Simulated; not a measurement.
**Manganese, simple cubic under r²SCAN: structure, energy and stiffness**

What does r²SCAN give for manganese in the simple cubic structure? We relax it, solve it on a dense k-mesh, switch on spin-orbit coupling, then scale the cell to 7 volumes from 88 to 112 % of the relaxed one and try a fit of the equation of state. The start is ferromagnetic. The k-meshes are 13×13×13 for the relaxation; 22×22×22 for the dense run; 13×13×13 for spin-orbit coupling; 15×15×15 for the volumes.

Computed with an electronic-structure code (DFT r2SCAN, plane waves (500 eV) with PAW, scalar-relativistic; PBE-made PAW files, unless a step says otherwise).

**1. The system as given**

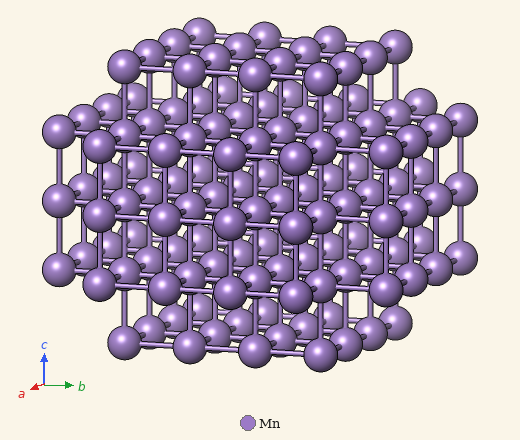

Start, viewed slightly off an axis; manganese light purple. 3×3×2 cells are drawn. Any atoms on the faces are drawn again on the opposite ones, and bonded neighbours outside are added.

Structure file:

```cif
data_structure
_symmetry_space_group_name_H-M 'P 1'
_symmetry_Int_Tables_number 1
_cell_length_a 2.3325
_cell_length_b 2.3325
_cell_length_c 2.3325
_cell_angle_alpha 90.000
_cell_angle_beta 90.000
_cell_angle_gamma 90.000
_cell_volume 12.69
loop_
_atom_site_label
_atom_site_type_symbol
_atom_site_fract_x
_atom_site_fract_y
_atom_site_fract_z
_atom_site_occupancy
Mn1 Mn 0.00000 0.00000 0.00000 1
```

The atoms start with moments of +3 μB.

**2. Relaxing cell and atoms**

The input, input.yaml:

```yaml
crystal:
  lattice:
    - [2.3324620846, 0.0, 0.0]
    - [0.0, 2.3324620846, 0.0]
    - [0.0, 0.0, 2.3324620846]
  atoms:
    - { symbol: Mn, position: [0.0, 0.0, 0.0], spin: 3.0 }
hamiltonian:
  xc: r2scan
  pseudopotentials:
    kind: paw
    paw:
      Mn: "pseudopotentials/Mn.paw"
basis:
  ecutwfc: 500
  fft_grid_basis: typed
kpoints:
  mp_grid: { grid: [13, 13, 13], shift: [0, 0, 0] }
magnetization:
  spin_polarized: true
scf:
  occupations: { method: fermi_dirac, width: 0.05 }
relax:
  max_steps: 60
  f_tol: 0.01
  cell: {}
output:
  write_density: true
  write_potential: true
  elf: true
  volumetric_format: npy
```

Started as:

```sh
> dft run input.yaml --threads 1 --pin off --max-ram 3584MiB --backend cpu --events-out ev --progress --plain --runs-dir out
```

Standard output, cut to the lines that bear on the results:

```text
[...]
Pseudopotentials: kind: paw
Pseudopotential: Mn, paw, valence charge 15, recommended cutoff 500 eV (meta_gga), <dir>
Functional definition: r2SCAN
[...]
Crystal: 1 atoms, lattice volume = 12.689 Å³
Basis set: ecut = 500 eV, 341 PW (Γ), exchange–correlation on 72×72×72 points (64 copies of the dense FFT grid, shifted against one another)
Bands: 13, of which v1, the nominal top of the filled ones, is band 8 counted from 1 (7 counted from 0)
Symmetry: 48 space group operations
Space group: Pm-3m (ITA 221), of the structure as read, at distance tolerance 2.3e-5 Å
Magnetic group: BNS 221.92 (UNI 1594), of the structure as read, at distance tolerance 2.3e-5 Å
k-points: 84 of 2197
[...]
Starting moments: Σ|m| = 3 μB on 1 of 1 site
[...]
SCF iter   1: F=—  HF=-3901.627333 eV  |F-HF|=—  |Δ(HF+E_count)|=         —  Δρ=4.82e-2 (↑4.82e-2 ↓3.59e-2)  dr2=5.13e-1  dr2_τ=6.73e-3  dr2_m=4.77e-2  M=2.708 μB ∫|m|=2.731 μB  β_m=1.00  ethr=3.10e-3  ⟨swp⟩=4.1  Hψ=10309  notcnv=0
[...]
relax step   1: F+E_penalty+E_count = -3902.68471520 eV  Δ(F+E_penalty+E_count) = +0.000e0 eV  max|allowed force component| = 0.000e0 eV/Å  Δτ_max = 0.0000 Å  P = -0.003 GPa  Ω = 12.689 Å³  (15 SCF iters, dr2 threshold 1.00e-7 eV, accepted)
[...]
SCF converged after 9 iterations
Stability not checked: this state was not tested for a lower state beside it, because the mixer in use, unlike msr1, does not test its closes by its own steps (another_mixer; see scf.mixing.algorithm and scf.lower_state_search)
Magnetization: 1.7173 μB (8.3587 up, 6.6413 down)
Absolute magnetization: 1.8149 μB (∫|ρ↑−ρ↓|, with the PAW one-centre terms)
Spin contamination: 0.0469 ħ² per cell (⟨S²⟩ above its minimum at these occupations)
Per-site moments (μB) at R_I (Å): [(1.698712938122662, 0.9621406098974999)]
Free energy (F): -3902.684715 eV
[...]
E sigma→0 (E₀):  -3902.677829 eV
Entropy (-TS):   -0.013773 eV (-13.773 meV/atom)
Fermi energy:    16.701572 eV
[...]
--- Forces (eV/Å), atoms counted from 1 ---
  atom   1  Mn    -0.00000000     0.00000000    -0.00000000
[...]
--- Stress (GPa, compression-positive) ---
       -0.005358       0.000000       0.000000
       -0.000000      -0.005358       0.000000
        0.000000       0.000000      -0.005358
  P = ⅓ Tr σ = -0.0054 GPa (-0.054 kbar)
--- Band table (eV; the first three rows and the last of 168) ---
  k-point 0 ↑: bands = ["-66.4318", "-33.5010", "-33.5010", "-33.5010", "8.7627", "12.9639", "12.9639", "17.2521", "17.2521", "17.2521", "36.8888", "36.8888", "36.8888"]
[...]
--- Relaxed structure (1 steps of the walk, 1 accepted, 1 SCFs on fresh bases) ---
  F+E_penalty+E_count = -3902.68471520 eV   max|allowed force component| = 0.000e0 eV/Å   (the final SCF, on the basis selected at the relaxed cell)
  cell:  # Å, volume = 12.6895 Å³
    - [2.3324620846, 0.0, 0.0]
    - [0.0, 2.3324620846, 0.0]
    - [0.0, 0.0, 2.3324620846]
  atoms:
    - { symbol: Mn, position: [0.0, 0.0, 0.0] }
```

Wall time 24 s (1 thread of Intel Xeon Platinum 8259CL at 2.50GHz (Skylake/Cascade Lake), shared host); peak memory 0.46 GiB.

The walk, from the log:

| step | energy change (meV/atom) | largest force (eV/Å) | pressure (GPa) | volume (Å³/atom) |
| --- | --- | --- | --- | --- |
| 1 | 0.00 | 0.0000 | 0.00 | 12.689 |
| 2 | 0.00 | 0.0000 | -0.01 | 12.689 |

Steps that repeat a cell are solved on a basis chosen anew, so their changes of energy are no gain of the relaxation.

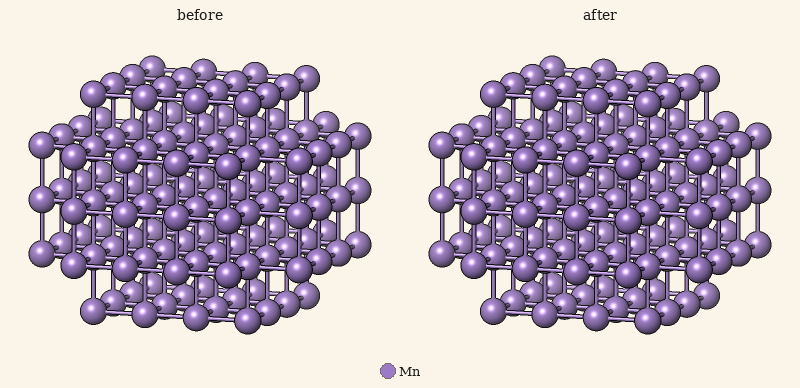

Before and after, at one scale. The cells drawn are those of the first picture.

Changes in the cell that was computed:

|  | before | after | change |
| --- | --- | --- | --- |
| a (Å) | 2.332 | 2.332 | +0.0 % |
| b (Å) | 2.332 | 2.332 | +0.0 % |
| c (Å) | 2.332 | 2.332 | +0.0 % |
| volume (Å³/atom) | 12.689 | 12.689 | +0.0 % |
| shortest distance (Å) | 2.332 | 2.332 | +0.0 % |
| space group (spins left aside) | Pm-3m | Pm-3m | same |

**3. Dense single point**

Edit input.yaml of step 2 so:

```diff
@@ -6,3 +6,3 @@
   atoms:
-    - { symbol: Mn, position: [0.0, 0.0, 0.0], spin: 3.0 }
+    - { symbol: Mn, position: [0.0, 0.0, 0.0], spin: 1.699 }
 hamiltonian:
@@ -17,3 +17,3 @@
 kpoints:
-  mp_grid: { grid: [13, 13, 13], shift: [0, 0, 0] }
+  mp_grid: { grid: [22, 22, 22], shift: [0, 0, 0] }
 magnetization:
@@ -22,6 +22,2 @@
   occupations: { method: fermi_dirac, width: 0.05 }
-relax:
-  max_steps: 60
-  f_tol: 0.01
-  cell: {}
 output:
```

Started as:

```sh
> dft run input.yaml --threads 1 --pin off --max-ram 3584MiB --backend cpu --events-out ev --progress --plain --runs-dir out
```

Standard output, cut to the lines that bear on the results:

```text
[...]
[... 3 set-up lines as earlier in the session ...]
[...]
Crystal: 1 atoms, lattice volume = 12.689 Å³
Basis set: ecut = 500 eV, 341 PW (Γ), exchange–correlation on 72×72×72 points (64 copies of the dense FFT grid, shifted against one another)
Bands: 13, of which v1, the nominal top of the filled ones, is band 8 counted from 1 (7 counted from 0)
[... 2 set-up lines as earlier in the session ...]
Magnetic group: BNS 221.92 (UNI 1594), of the structure as read, at distance tolerance 2.3e-5 Å
k-points: 364 of 10648
[...]
Starting moments: Σ|m| = 1.699 μB on 1 of 1 site
[...]
this state was not tested for a lower state beside it, because the mixer in use, unlike msr1, does not test its closes by its own steps (another_mixer; see scf.mixing.algorithm and scf.lower_state_search)
SCF converged after 15 iterations
Magnetization: 1.8320 μB (8.4160 up, 6.5840 down)
Absolute magnetization: 1.9265 μB (∫|ρ↑−ρ↓|, with the PAW one-centre terms)
Spin contamination: 0.0462 ħ² per cell (⟨S²⟩ above its minimum at these occupations)
Per-site moments (μB) at R_I (Å): [(1.8009356687353262, 0.9621406098974999)]
Free energy (F): -3902.685668 eV
[...]
E sigma→0 (E₀):  -3902.678525 eV
Entropy (-TS):   -0.014286 eV (-14.286 meV/atom)
Fermi energy:    16.713190 eV
[...]
--- Band table (eV; the first three rows and the last of 728) ---
  k-point 0 ↑: bands = ["-66.4573", "-33.5280", "-33.5280", "-33.5280", "8.7470", "12.9237", "12.9237", "17.2282", "17.2282", "17.2282", "36.8665", "36.8665", "36.8665"]
[...]
```

It took 1.9 min on 1 thread of Intel Xeon Platinum 8259CL at 2.50GHz (Skylake/Cascade Lake), shared host; peak memory 0.81 GiB.

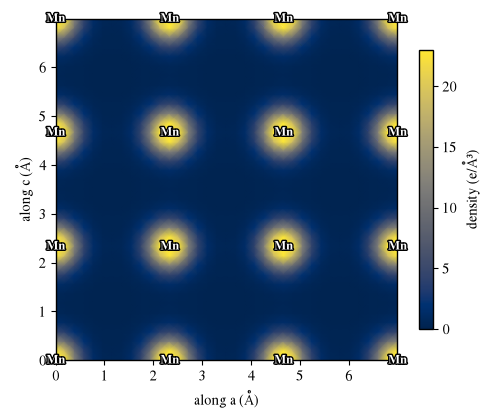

Density in a lattice plane of the grid's cell (edges 2.33 and 2.33 Å, at 0.000 of the third edge), which holds Mn. Only atoms in the plane are labelled; the density scale stops at 23.00 e/Å³. It is the smooth density of the valence electrons, not physical close to the nuclei.

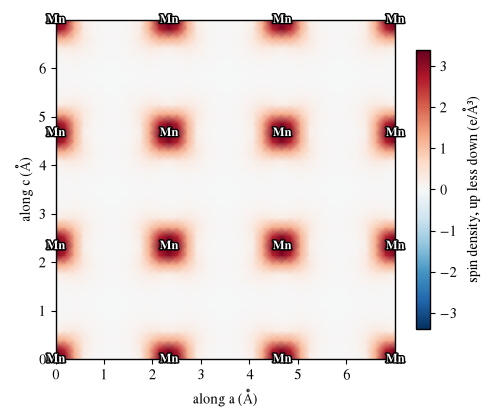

Spin density in a lattice plane of the grid's cell (edges 2.33 and 2.33 Å, at 0.000 of the third edge), which holds Mn.

**4. With spin-orbit coupling**

The input, input.yaml:

```yaml
crystal:
  lattice:
    - [2.3324620846, 0.0, 0.0]
    - [0.0, 2.3324620846, 0.0]
    - [0.0, 0.0, 2.3324620846]
  atoms:
    - { symbol: Mn, position: [0.0, 0.0, 0.0], spin: 1.801, spin_axis: [0, 0, 1] }
hamiltonian:
  xc: r2scan
  pseudopotentials:
    kind: paw_fr
    paw:
      Mn: "pseudopotentials/Mn.paw"
basis:
  ecutwfc: 500
  fft_grid_basis: typed
kpoints:
  mp_grid: { grid: [13, 13, 13], shift: [0, 0, 0] }
magnetization:
  noncollinear: true
  spin_orbit: true
scf:
  occupations: { method: fermi_dirac, width: 0.05 }
```

Started as:

```sh
> dft run input.yaml --threads 1 --pin off --max-ram 3584MiB --backend cpu --events-out ev --progress --plain --runs-dir out
```

Standard output, cut to the lines that bear on the results:

```text
[...]
Pseudopotentials: kind: paw_fr
Pseudopotential: Mn, paw_fr, valence charge 15, recommended cutoff 500 eV (meta_gga), <dir>
[... 1 set-up line as earlier in the session ...]
[...]
Crystal: 1 atoms, lattice volume = 12.689 Å³
Basis set: ecut = 500 eV, 341 PW (Γ), exchange–correlation on 72×72×72 points (64 copies of the dense FFT grid, shifted against one another)
Bands: 24, of which v1, the nominal top of the filled ones, is band 15 counted from 1 (14 counted from 0)
Symmetry: 8 space group operations + 8 with time reversal
Magnetic group: BNS 123.345 (UNI 1005), of the structure as read, at distance tolerance 2.3e-5 Å
k-points: 196 of 2197 (time reversal used)
Projection manifold: j_resolved (fully-relativistic pseudo-atomic orbitals)
[...]
Starting moments: Σ|m| = 1.801 μB on 1 of 1 site
[...]
spin-set hold released at iteration 15 (site moments contracting): the magnetisation degrees of freedom join the quasi-Newton model from the next iteration; the mixer history was flushed
[...]
SCF iter  25: F=-3901.566566 eV  HF=-3901.566566 eV  |F-HF|=7.04e-8  |Δ(HF+E_count)|=   4.45e-7  Δρ=3.55e-6  dr2=5.71e-10  dr2_τ=8.20e-12  dr2_m=1.41e-10  ethr=6.23e-12  |M|=1.72e0 ∫|m|=1.81e0 μB  |m|>n=0.0e0 m-floor=0.0e0 τ_xc=1.3e-3  ⟨swp⟩=3.9  Hψ=12283  notcnv=0
[...]
SCF converged after 25 iterations
Stability not checked: this state was not tested for a lower state beside it, because the mixer in use, unlike msr1, does not test its closes by its own steps (another_mixer; see scf.mixing.algorithm and scf.lower_state_search)
Magnetization: |M| = 1.7156 μB,  M = (-0.0000, -0.0000, +1.7156) μB
Absolute magnetization: 1.8129 μB (∫|m|, with the PAW one-centre terms)
  site 0: m = (-0.0000, -0.0000, +1.6968) μB, |m| = 1.6968 μB  (R = 0.96 Å)
Free energy (F): -3901.566566 eV
[...]
E sigma→0 (E₀):  -3901.559670 eV
Entropy (-TS):   -0.013792 eV (-13.792 meV/atom)
Fermi energy:    16.703910 eV
[...]
```

It took 1.9 min on 1 thread of Intel Xeon Platinum 8259CL at 2.50GHz (Skylake/Cascade Lake), shared host; peak memory 0.6 GiB.

With and without spin-orbit coupling:

|  | scalar-relativistic | with spin-orbit coupling |
| --- | --- | --- |
| k-mesh | 22×22×22 | 13×13×13 |
| gap on the mesh | none (levels filled in part) | none (levels filled in part) |
| magnetic state | ferromagnetic | ferromagnetic |

The meshes differ, so small differences between the columns need not come from spin-orbit coupling.

**5. At 88 % of the relaxed volume**

The input, input.yaml:

```yaml
crystal:
  lattice:
    - [2.2351610296, 0.0, 0.0]
    - [0.0, 2.2351610296, 0.0]
    - [0.0, 0.0, 2.2351610296]
  atoms:
    - { symbol: Mn, position: [0.0, 0.0, 0.0], spin: 1.801 }
hamiltonian:
  xc: r2scan
  pseudopotentials:
    kind: paw
    paw:
      Mn: "pseudopotentials/Mn.paw"
basis:
  ecutwfc: 500
  fft_grid_basis: typed
kpoints:
  mp_grid: { grid: [15, 15, 15], shift: [0, 0, 0] }
magnetization:
  spin_polarized: true
scf:
  occupations: { method: fermi_dirac, width: 0.05 }
  lower_state_search: "off"
output:
  stress: true
```

Started as:

```sh
> dft run input.yaml --threads 1 --pin off --max-ram 3584MiB --backend cpu --events-out ev --progress --plain --runs-dir out
```

Standard output, cut to the lines that bear on the results:

```text
[...]
[... 3 set-up lines as earlier in the session ...]
[...]
Crystal: 1 atoms, lattice volume = 11.167 Å³
Basis set: ecut = 500 eV, 257 PW (Γ), exchange–correlation on 72×72×72 points (64 copies of the dense FFT grid, shifted against one another)
Bands: 13, of which v1, the nominal top of the filled ones, is band 8 counted from 1 (7 counted from 0)
[... 1 set-up line as earlier in the session ...]
Space group: Pm-3m (ITA 221), of the structure as read, at distance tolerance 2.2e-5 Å
Magnetic group: BNS 221.92 (UNI 1594), of the structure as read, at distance tolerance 2.2e-5 Å
k-points: 120 of 3375
[...]
Starting moments: Σ|m| = 1.801 μB on 1 of 1 site
[...]
this state was not tested for a lower state beside it, because the mixer in use, unlike msr1, does not test its closes by its own steps (another_mixer; see scf.mixing.algorithm and scf.lower_state_search)
SCF converged after 21 iterations
Magnetization: 1.1728 μB (8.0864 up, 6.9136 down)
Absolute magnetization: 1.2451 μB (∫|ρ↑−ρ↓|, with the PAW one-centre terms)
Spin contamination: 0.0286 ħ² per cell (⟨S²⟩ above its minimum at these occupations)
Per-site moments (μB) at R_I (Å): [(1.1582968625212255, 0.92200392471)]
Free energy (F): -3902.608237 eV
[...]
E sigma→0 (E₀):  -3902.602655 eV
Entropy (-TS):   -0.011164 eV (-11.164 meV/atom)
Fermi energy:    19.672293 eV
[...]
--- Stress (GPa, compression-positive) ---
       18.674918      -0.000000       0.000000
       -0.000000      18.674918       0.000000
        0.000000       0.000000      18.674918
  P = ⅓ Tr σ = 18.6749 GPa (186.749 kbar)
```

It took 17 s on 1 thread of Intel Xeon Platinum 8259CL at 2.50GHz (Skylake/Cascade Lake), shared host; peak memory 0.44 GiB.

**6. At 92 % of the relaxed volume**

Edit input.yaml of step 5 so:

```diff
@@ -2,5 +2,5 @@
   lattice:
-    - [2.2351610296, 0.0, 0.0]
-    - [0.0, 2.2351610296, 0.0]
-    - [0.0, 0.0, 2.2351610296]
+    - [2.2685265611, 0.0, 0.0]
+    - [0.0, 2.2685265611, 0.0]
+    - [0.0, 0.0, 2.2685265611]
   atoms:
```

Started as:

```sh
> dft run input.yaml --threads 1 --pin off --max-ram 3584MiB --backend cpu --events-out ev --progress --plain --runs-dir out
```

Standard output, cut to the lines that bear on the results:

```text
[...]
[... 3 set-up lines as earlier in the session ...]
[...]
Crystal: 1 atoms, lattice volume = 11.674 Å³
Basis set: ecut = 500 eV, 305 PW (Γ), exchange–correlation on 72×72×72 points (64 copies of the dense FFT grid, shifted against one another)
Bands: 13, of which v1, the nominal top of the filled ones, is band 8 counted from 1 (7 counted from 0)
[... 2 set-up lines as earlier in the session ...]
Magnetic group: BNS 221.92 (UNI 1594), of the structure as read, at distance tolerance 2.3e-5 Å
k-points: 120 of 3375
[...]
Starting moments: Σ|m| = 1.801 μB on 1 of 1 site
[...]
this state was not tested for a lower state beside it, because the mixer in use, unlike msr1, does not test its closes by its own steps (another_mixer; see scf.mixing.algorithm and scf.lower_state_search)
SCF converged after 23 iterations
Magnetization: 1.2750 μB (8.1375 up, 6.8625 down)
Absolute magnetization: 1.3595 μB (∫|ρ↑−ρ↓|, with the PAW one-centre terms)
Spin contamination: 0.0342 ħ² per cell (⟨S²⟩ above its minimum at these occupations)
Per-site moments (μB) at R_I (Å): [(1.2674459157555806, 0.93576720645375)]
Free energy (F): -3902.651150 eV
[...]
E sigma→0 (E₀):  -3902.645004 eV
Entropy (-TS):   -0.012292 eV (-12.292 meV/atom)
Fermi energy:    18.592453 eV
[...]
--- Stress (GPa, compression-positive) ---
        8.777044       0.000000       0.000000
       -0.000000       8.777044       0.000000
        0.000000       0.000000       8.777044
  P = ⅓ Tr σ = 8.7770 GPa (87.770 kbar)
```

Run time: 19 s. Hardware: 1 thread of Intel Xeon Platinum 8259CL at 2.50GHz (Skylake/Cascade Lake), shared host; peak memory 0.44 GiB.

**7. At 96 % of the relaxed volume**

Edit input.yaml of step 6 so:

```diff
@@ -2,5 +2,5 @@
   lattice:
-    - [2.2685265611, 0.0, 0.0]
-    - [0.0, 2.2685265611, 0.0]
-    - [0.0, 0.0, 2.2685265611]
+    - [2.3009384624, 0.0, 0.0]
+    - [0.0, 2.3009384624, 0.0]
+    - [0.0, 0.0, 2.3009384624]
   atoms:
```

Started as:

```sh
> dft run input.yaml --threads 1 --pin off --max-ram 3584MiB --backend cpu --events-out ev --progress --plain --runs-dir out
```

Standard output, cut to the lines that bear on the results:

```text
[...]
[... 3 set-up lines as earlier in the session ...]
[...]
Crystal: 1 atoms, lattice volume = 12.182 Å³
Basis set: ecut = 500 eV, 305 PW (Γ), exchange–correlation on 72×72×72 points (64 copies of the dense FFT grid, shifted against one another)
Bands: 13, of which v1, the nominal top of the filled ones, is band 8 counted from 1 (7 counted from 0)
[... 2 set-up lines as earlier in the session ...]
Magnetic group: BNS 221.92 (UNI 1594), of the structure as read, at distance tolerance 2.3e-5 Å
k-points: 120 of 3375
[...]
Starting moments: Σ|m| = 1.801 μB on 1 of 1 site
[...]
this state was not tested for a lower state beside it, because the mixer in use, unlike msr1, does not test its closes by its own steps (another_mixer; see scf.mixing.algorithm and scf.lower_state_search)
SCF converged after 26 iterations
Magnetization: 1.7418 μB (8.3709 up, 6.6291 down)
Absolute magnetization: 1.8294 μB (∫|ρ↑−ρ↓|, with the PAW one-centre terms)
Spin contamination: 0.0396 ħ² per cell (⟨S²⟩ above its minimum at these occupations)
Per-site moments (μB) at R_I (Å): [(1.7055173193253297, 0.9491371157400001)]
Free energy (F): -3902.674326 eV
[...]
E sigma→0 (E₀):  -3902.667672 eV
Entropy (-TS):   -0.013308 eV (-13.308 meV/atom)
Fermi energy:    17.623392 eV
[...]
--- Stress (GPa, compression-positive) ---
        6.869457       0.000000       0.000000
        0.000000       6.869457       0.000000
        0.000000      -0.000000       6.869457
  P = ⅓ Tr σ = 6.8695 GPa (68.695 kbar)
```

Run time: 17 s. Hardware: 1 thread of Intel Xeon Platinum 8259CL at 2.50GHz (Skylake/Cascade Lake), shared host; peak memory 0.44 GiB.

**8. At 100 % of the relaxed volume**

Edit input.yaml of step 7 so:

```diff
@@ -2,5 +2,5 @@
   lattice:
-    - [2.3009384624, 0.0, 0.0]
-    - [0.0, 2.3009384624, 0.0]
-    - [0.0, 0.0, 2.3009384624]
+    - [2.3324620846, 0.0, 0.0]
+    - [0.0, 2.3324620846, 0.0]
+    - [0.0, 0.0, 2.3324620846]
   atoms:
@@ -25 +25,5 @@
   stress: true
+  write_density: true
+  write_potential: true
+  elf: true
+  volumetric_format: npy
```

Started as:

```sh
> dft run input.yaml --threads 1 --pin off --max-ram 3584MiB --backend cpu --events-out ev --progress --plain --runs-dir out
```

Standard output, cut to the lines that bear on the results:

```text
[...]
[... 3 set-up lines as earlier in the session ...]
[...]
Crystal: 1 atoms, lattice volume = 12.689 Å³
Basis set: ecut = 500 eV, 341 PW (Γ), exchange–correlation on 72×72×72 points (64 copies of the dense FFT grid, shifted against one another)
Bands: 13, of which v1, the nominal top of the filled ones, is band 8 counted from 1 (7 counted from 0)
[... 2 set-up lines as earlier in the session ...]
Magnetic group: BNS 221.92 (UNI 1594), of the structure as read, at distance tolerance 2.3e-5 Å
k-points: 120 of 3375
[...]
Starting moments: Σ|m| = 1.801 μB on 1 of 1 site
[...]
SCF converged after 20 iterations
Magnetization: 1.9683 μB (8.4841 up, 6.5159 down)
Absolute magnetization: 2.0603 μB (∫|ρ↑−ρ↓|, with the PAW one-centre terms)
Spin contamination: 0.0461 ħ² per cell (⟨S²⟩ above its minimum at these occupations)
Per-site moments (μB) at R_I (Å): [(1.9228838098733243, 0.9621406098974999)]
Free energy (F): -3902.688910 eV
[...]
E sigma→0 (E₀):  -3902.682359 eV
Entropy (-TS):   -0.013102 eV (-13.102 meV/atom)
Fermi energy:    16.728219 eV
[...]
--- Stress (GPa, compression-positive) ---
        3.656437       0.000000       0.000000
        0.000000       3.656437       0.000000
       -0.000000       0.000000       3.656437
  P = ⅓ Tr σ = 3.6564 GPa (36.564 kbar)
--- Band table (eV; the first three rows and the last of 240) ---
  k-point 0 ↑: bands = ["-66.4859", "-33.5588", "-33.5588", "-33.5588", "8.7298", "12.8870", "12.8870", "17.1925", "17.1925", "17.1925", "36.8385", "36.8385", "36.8385"]
[...]
```

Wall time 22 s (1 thread of Intel Xeon Platinum 8259CL at 2.50GHz (Skylake/Cascade Lake), shared host); peak memory 0.46 GiB.

(Part 1 of 2 ends here.)
